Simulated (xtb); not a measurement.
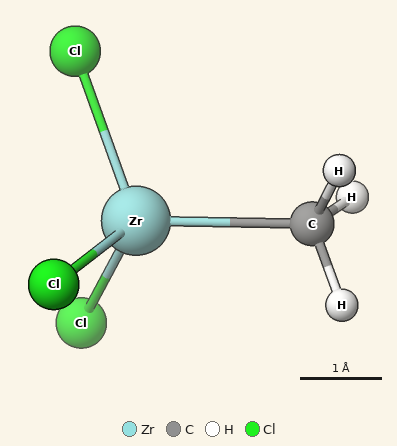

Figure 1. The input geometry (ball-and-stick view, seen at a tilt). Sticks mark near contacts.

**CH$_{3}$Cl$_{3}$Zr: geometry relaxation (part 1 of 2)**

CH$_{3}$Cl$_{3}$Zr, SMILES [CH3][Zr]([Cl])([Cl])[Cl], computed with GFN2-xTB (xtb 6.7.1).

The geometry comes from this level: GFN2-xTB.

Input file (coord)
```
$coord
     -0.001908623386      0.002210979566     -1.787265174149  zr
      0.000982657585     -0.006047123599      2.382623389712  c
     -1.934040202248      0.115329985386      3.157014258322  h
      1.078504493846      1.607533322435      3.152573401929  h
      0.864719777368     -1.748431302288      3.141726373974  h
      3.997980178303     -0.021750747694     -3.350711186096  cl
     -1.975047259153      3.489284802815     -3.339637391006  cl
     -2.031172125054     -3.438129916622     -3.356323672687  cl
$end
```

Command:
```bash
xtb coord -o vtight | tee xtb.out
```

The program's output
```
* xtb version 6.7.1
   ID    Z sym.   atoms
    1   40 zr     1
    2    6 c      2
    3    1 h      3-5
    4   17 cl     6-8

           -------------------------------------------------
          |                Calculation Setup                |
           -------------------------------------------------

          program call               : xtb coord -o vtight
          coordinate file            : coord
          omp threads                :                     1

           -------------------------------------------------
          |                 G F N 2 - x T B                 |
           -------------------------------------------------

      * Hamiltonian:
        H0-scaling (s, p, d)           1.850000    2.230000    2.230000
        zeta-weighting                 0.500000
      * Dispersion:
        s8                             2.700000
        a1                             0.520000
        a2                             5.000000
        s9                             5.000000
      * Repulsion:
        kExp                           1.500000    1.000000
        rExp                           1.000000
      * Coulomb:
        alpha                          2.000000
        third order                    shell-resolved
        anisotropic                    true
        a3                             3.000000
        a5                             4.000000
        cn-shift                       1.200000
        cn-exp                         4.000000
        max-rad                        5.000000

          ...................................................
          :                      SETUP                      :
          :.................................................:
          :  # basis functions                  47          :
          :  # atomic orbitals                  43          :
          :  # shells                           17          :
          :  # electrons                        32          :
          :  max. iterations                   250          :
          :  Hamiltonian                  GFN2-xTB          :
          :  restarted?                      false          :
          :  GBSA solvation                  false          :
          :  PC potential                    false          :
          :  electronic temp.          300.0000000     K    :
          :  accuracy                    1.0000000          :
          :  -> integral cutoff          0.2500000E+02      :
          :  -> integral neglect         0.1000000E-07      :
          :  -> SCF convergence          0.1000000E-05 Eh   :
          :  -> wf. convergence          0.1000000E-03 e    :
          :  Broyden damping             0.4000000          :
          :  net charge                          0          :
          :  unpaired electrons                  0          :
          ...................................................

 iter      E             dE          RMSdq      gap      omega  full diag
   1    -19.0528909 -0.190529E+02  0.148E+01    1.14       0.0  T
   2    -19.1525611 -0.996702E-01  0.520E+00    3.45       1.0  T
   3    -19.1945778 -0.420167E-01  0.398E+00    2.29       1.0  T
   4    -19.1860315  0.854637E-02  0.349E+00    1.98       1.0  T
   5    -19.1951761 -0.914466E-02  0.619E-01    2.37       1.0  T
   6    -19.1952168 -0.407254E-04  0.803E-02    2.43       1.0  T
   7    -19.1952226 -0.577341E-05  0.423E-02    2.43       1.0  T
   8    -19.1952256 -0.297917E-05  0.125E-02    2.42       2.8  T
   9    -19.1952255  0.579330E-07  0.153E-02    2.42       2.3  T
  10    -19.1952257 -0.187690E-06  0.165E-03    2.42      21.4  T
  11    -19.1952257 -0.378517E-08  0.201E-03    2.42      17.6  T
  12    -19.1952257 -0.218748E-08  0.261E-04    2.42     135.6  T
  13    -19.1952257 -0.411795E-10  0.896E-05    2.42     394.7  T

   *** convergence criteria satisfied after 13 iterations ***

         #    Occupation            Energy/Eh            Energy/eV
      -------------------------------------------------------------
         1        2.0000           -1.1015441             -29.9745
       ...           ...                  ...                  ...
        10        2.0000           -0.4546942             -12.3729
        11        2.0000           -0.4483512             -12.2003
        12        2.0000           -0.4482817             -12.1984
        13        2.0000           -0.4441394             -12.0856
        14        2.0000           -0.4439676             -12.0810
        15        2.0000           -0.4407185             -11.9926
        16        2.0000           -0.4116721             -11.2022 (HOMO)
        17                         -0.3227218              -8.7817 (LUMO)
        18                         -0.3226901              -8.7808
        19                         -0.2952766              -8.0349
        20                         -0.2952239              -8.0334
        21                         -0.2897438              -7.8843
       ...                                ...                  ...
        43                          0.8270365              22.5048
      -------------------------------------------------------------
                  HL-Gap            0.0889503 Eh            2.4205 eV
             Fermi-level           -0.3671969 Eh           -9.9919 eV

 SCC (total)                   0 d,  0 h,  0 min,  0.010 sec
 SCC setup                      ...        0 min,  0.000 sec (  1.026%)
 Dispersion                     ...        0 min,  0.000 sec (  0.313%)
 classical contributions        ...        0 min,  0.000 sec (  0.164%)
 integral evaluation            ...        0 min,  0.002 sec ( 16.777%)
 iterations                     ...        0 min,  0.005 sec ( 53.107%)
 molecular gradient             ...        0 min,  0.003 sec ( 27.193%)
 printout                       ...        0 min,  0.000 sec (  1.334%)

         :::::::::::::::::::::::::::::::::::::::::::::::::::::
         ::                     SUMMARY                     ::
         :::::::::::::::::::::::::::::::::::::::::::::::::::::
         :: total energy             -19.111216860142 Eh    ::
         :: gradient norm              0.000969289386 Eh/a0 ::
         :: HOMO-LUMO gap              2.420460581714 eV    ::
         ::.................................................::
         :: SCC energy               -19.195207984348 Eh    ::
         :: -> isotropic ES            0.051453172420 Eh    ::
         :: -> anisotropic ES         -0.004246644301 Eh    ::
         :: -> anisotropic XC         -0.000549100857 Eh    ::
         :: -> dispersion             -0.005721411532 Eh    ::
         :: repulsion energy           0.083991124206 Eh    ::
         :: add. restraining           0.000000000000 Eh    ::
         :: total charge               0.000000000000 e     ::
         :::::::::::::::::::::::::::::::::::::::::::::::::::::

      -----------------------------------------------------------
     |                   =====================                   |
     |                        A N C O P T                        |
     |                   =====================                   |
     |               Approximate Normal Coordinate               |
     |                Rational Function Optimizer                |
      -----------------------------------------------------------
      -----------------------------------------------------------
     |                   =====================                   |
     |                        A N C O P T                        |
     |                   =====================                   |
     |               Approximate Normal Coordinate               |
     |                Rational Function Optimizer                |
      -----------------------------------------------------------

          ...................................................
          :                      SETUP                      :
          :.................................................:
          :   optimization level         verytight          :
          :   max. optcycles                   200          :
          :   ANC micro-cycles                  20          :
          :   degrees of freedom                18          :
          :.................................................:
          :   RF solver                   davidson          :
          :   write xtbopt.log                true          :
          :   linear?                        false          :
          :   energy convergence         0.1000000E-06 Eh   :
          :   grad. convergence          0.2000000E-03 Eh/α :
          :   maxmium RF displ.          1.0000000          :
          :   Hlow (freq-cutoff)         0.1000000E-01      :
          :   Hmax (freq-cutoff)         5.0000000          :
          :   S6 in model hess.         20.0000000          :
          ...................................................

generating ANC from exact Hessian ...
Using Lindh-Hessian (1995)
 Shifting diagonal of input Hessian by    9.4109619018010807E-003
 Lowest  eigenvalues of input Hessian
    0.000000    0.000000    0.000000    0.000000    0.000000    0.000000
    0.010000    0.010004    0.010439    0.010747    0.010749    0.010778
    0.021258    0.021289    0.050670    0.104375    0.108131    0.108172
 Highest eigenvalues
    0.148418    0.149569    0.190279    0.657374    0.998312    0.998791

........................................................................
.............................. CYCLE    1 ..............................
........................................................................

 iter      E             dE          RMSdq      gap      omega  full diag
   1    -19.1952257 -0.191952E+02  0.294E-05    2.42       0.0  T
   2    -19.1952257 -0.115108E-11  0.428E-05    2.42     826.7  T
   3    -19.1952257 -0.241585E-12  0.365E-05    2.42     968.4  T
     SCC iter.                  ...        0 min,  0.002 sec
     gradient                   ...        0 min,  0.003 sec
 * total energy  :   -19.1112169 Eh     change       -0.6462386E-11 Eh
   gradient norm :     0.0009692 Eh/α   predicted     0.0000000E+00 (-100.00%)
   displ. norm   :     0.0206219 α      lambda       -0.9451565E-05
   maximum displ.:     0.0122537 α      in ANC's #9, #6, #14, ...

........................................................................
.............................. CYCLE    2 ..............................
........................................................................

 iter      E             dE          RMSdq      gap      omega  full diag
   1    -19.1948063 -0.191948E+02  0.760E-02    2.42       0.0  T
   2    -19.1948068 -0.540884E-06  0.527E-02    2.42       1.0  T
   3    -19.1948070 -0.153014E-06  0.142E-02    2.42       2.5  T
   4    -19.1948071 -0.109971E-06  0.901E-03    2.42       3.9  T
   5    -19.1948071 -0.367811E-07  0.461E-03    2.42       7.7  T
   6    -19.1948072 -0.152651E-07  0.239E-03    2.42      14.8  T
   7    -19.1948072 -0.123677E-07  0.107E-03    2.42      33.2  T
   8    -19.1948072 -0.105685E-08  0.378E-04    2.42      93.5  T
   9    -19.1948072 -0.204448E-09  0.151E-04    2.42     234.4  T
     SCC iter.                  ...        0 min,  0.003 sec
     gradient                   ...        0 min,  0.003 sec
 * total energy  :   -19.1112127 Eh     change        0.4152072E-05 Eh
   gradient norm :     0.0018581 Eh/α   predicted    -0.4727265E-05 (-213.85%)
   displ. norm   :     0.0101048 α      lambda       -0.9729154E-05
   maximum displ.:     0.0047488 α      in ANC's #14, #13, #9, ...

........................................................................
.............................. CYCLE    3 ..............................
........................................................................

 iter      E             dE          RMSdq      gap      omega  full diag
   1    -19.1949534 -0.191950E+02  0.449E-02    2.42       0.0  T
   2    -19.1949536 -0.201874E-06  0.273E-02    2.42       1.3  T
   3    -19.1949537 -0.843411E-07  0.844E-03    2.42       4.2  T
   4    -19.1949537 -0.196720E-07  0.581E-03    2.42       6.1  T
   5    -19.1949537 -0.172135E-07  0.224E-03    2.42      15.8  T
   6    -19.1949537 -0.443190E-08  0.131E-03    2.42      27.0  T
   7    -19.1949537 -0.526600E-08  0.576E-04    2.42      61.4  T
   8    -19.1949537 -0.386564E-09  0.219E-04    2.42     161.1  T
     SCC iter.                  ...        0 min,  0.003 sec
     gradient                   ...        0 min,  0.003 sec
 * total energy  :   -19.1112195 Eh     change       -0.6814043E-05 Eh
   gradient norm :     0.0003036 Eh/α   predicted    -0.4864274E-05 ( -28.61%)
   displ. norm   :     0.0074732 α      lambda       -0.8555830E-06
   maximum displ.:     0.0048346 α      in ANC's #9, #6, #8, ...

........................................................................
.............................. CYCLE    4 ..............................
........................................................................

 iter      E             dE          RMSdq      gap      omega  full diag
   1    -19.1950917 -0.191951E+02  0.250E-02    2.42       0.0  T
   2    -19.1950917 -0.470839E-07  0.192E-02    2.42       1.8  T
   3    -19.1950917 -0.144900E-08  0.520E-03    2.42       6.8  T
   4    -19.1950917 -0.216276E-07  0.191E-03    2.42      18.5  T
   5    -19.1950917 -0.133094E-08  0.166E-03    2.42      21.3  T
   6    -19.1950917 -0.152673E-08  0.698E-04    2.42      50.6  T
   7    -19.1950917 -0.721883E-09  0.309E-04    2.42     114.5  T
     SCC iter.                  ...        0 min,  0.003 sec
     gradient                   ...        0 min,  0.003 sec
 * total energy  :   -19.1112194 Eh     change        0.1369565E-06 Eh
   gradient norm :     0.0002896 Eh/α   predicted    -0.4271272E-06 (-411.87%)
   displ. norm   :     0.0041767 α      lambda       -0.5971564E-06
   maximum displ.:     0.0030087 α      in ANC's #9, #6, #8, ...

........................................................................
.............................. CYCLE    5 ..............................
........................................................................

 iter      E             dE          RMSdq      gap      omega  full diag
   1    -19.1949970 -0.191950E+02  0.126E-02    2.42       0.0  T
   2    -19.1949971 -0.153518E-07  0.102E-02    2.42       3.5  T
   3    -19.1949971 -0.880515E-09  0.244E-03    2.42      14.5  T
   4    -19.1949971 -0.580039E-08  0.943E-04    2.42      37.5  T
   5    -19.1949971 -0.329990E-09  0.947E-04    2.42      37.3  T
     SCC iter.                  ...        0 min,  0.002 sec
     gradient                   ...        0 min,  0.003 sec
 * total energy  :   -19.1112198 Eh     change       -0.4485269E-06 Eh
   gradient norm :     0.0000315 Eh/α   predicted    -0.2977977E-06 ( -33.61%)
   displ. norm   :     0.0013378 α      lambda       -0.1333943E-07
   maximum displ.:     0.0010998 α      in ANC's #3, #8, #1, ...
```

The xtb run behind this (8 atoms in its input) needed 0.096 s of wall time on one thread of Intel Xeon at 2.7 GHz. The host was shared with other jobs.
